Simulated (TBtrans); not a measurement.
# Eigenchannels: C₃ chain between two Sb chains

The transmission of a C₃ chain between two Sb chains is taken apart here into eigenchannels, independent ways through the junction (PBEsol in SIESTA and TBtrans, SZP basis). They are numbered by size at each energy, so that one number can stand for different waves at different energies. Spin–orbit coupling is left out. Both spins are treated alike.

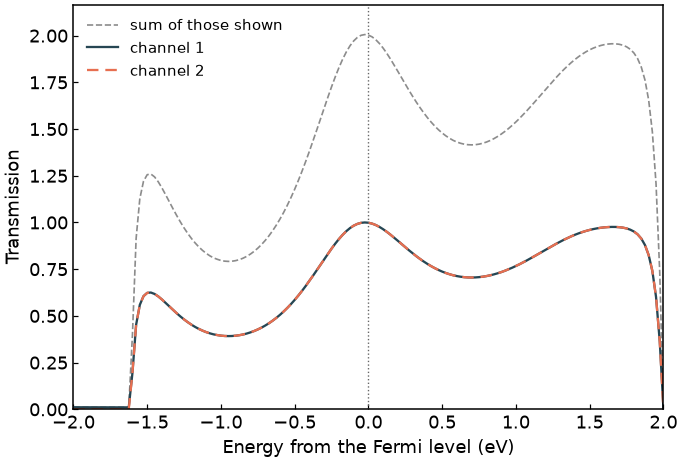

At the Fermi level channel 1, channel 2 and channel 3 pass 1.00, 1.00 and 0.01 of an electron wave for each spin. In this window channel 2 passes more than a tenth only between −1.60 and 1.98 eV. The leads are straight, evenly spaced chains, which a free chain of such atoms needn't be.

Unless a measurement is named, the values are calculated.

Cost of the run (TBtrans, transmission, PBEsol, Sb10C3, 13 atoms, k-mesh 1×1×2, basis SZP, transverse mesh 1×1): 1.5 s of wall time on 2 MPI ranks of Arm Neoverse V2, shared host. The earlier runs whose files it reads are not counted.
